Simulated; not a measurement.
# Where the states of glassy 71P₂O₅-29CaO (mol %) lie

Glassy 71P₂O₅-29CaO (mol %). The cell has 117 atoms. It was melted and quenched with a classical force field, then relaxed with the functional used here. Computed with LDA (a plane-wave cutoff of 420 eV and the Γ point alone). The curves show what each element contributes.

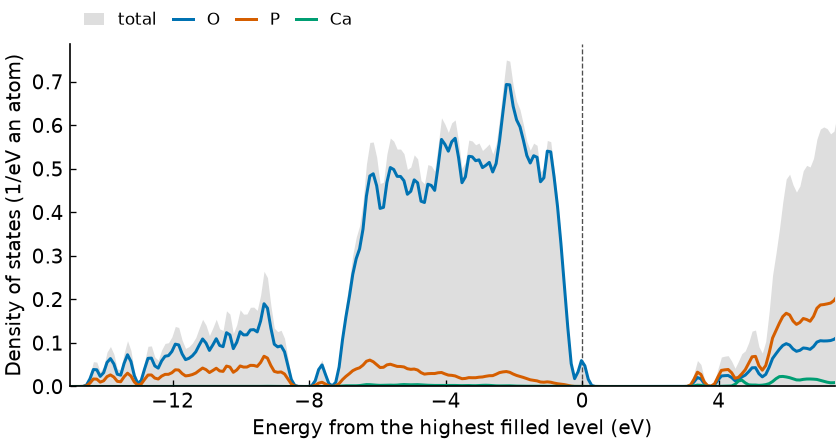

Filled and empty levels are 3.4 eV apart. Only the Γ point was run; other k-points may narrow this a little. The uppermost 1.5 eV of filled states are almost all O p. The coloured curves come from projections on atomic orbitals, which miss part of the empty states. Gaps from LDA are as a rule too small. Another cell of the same composition would give somewhat different levels, above all at the edges of the gap, where single levels can stand apart from the rest.

Measured cost: 37 s on 4 threads of Arm Neoverse V2, shared host (SCF and DOS, LDA, Ca2P10O27, 117 atoms, k-mesh 1×1×1, cutoff 420 eV).
